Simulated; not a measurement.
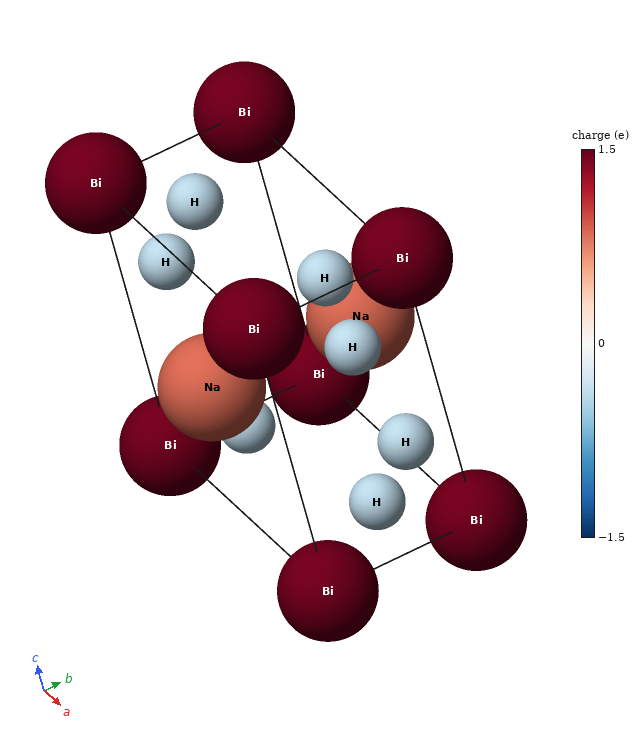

View slightly off an axis, drawn as a spheres-only model. Lines trace the edges of the simulation cell. The atoms of this NaBiH6 cell are coloured by their Bader charge.

Setup: unnamed code, DFT, PAW plane waves, PBE; a basis cut at 420 eV, 6×6×6 k-mesh, Fermi-Dirac smearing of 0.014 eV, no spin polarisation.

Summarise the charge transfer.

Most positive: Bi; most negative: H. Charges: about Na +0.8 e; Bi +1.4 e; H -0.4 e.

The structure is a generated cell, made by putting these elements into a known structure type (the compound may or may not exist in this form); no relaxation was done. The program was used for an electronic-structure calculation on it.

At this level of theory the cell isn't at rest (compressed, at 6 GPa and forces up to 0.7 eV/Å), so its distances can differ from those at equilibrium, the more so the softer the solid.

Run time: the run behind this (8 atoms in its input) took 1.9 min of wall time on one thread (processor not recorded). The program was a development build.
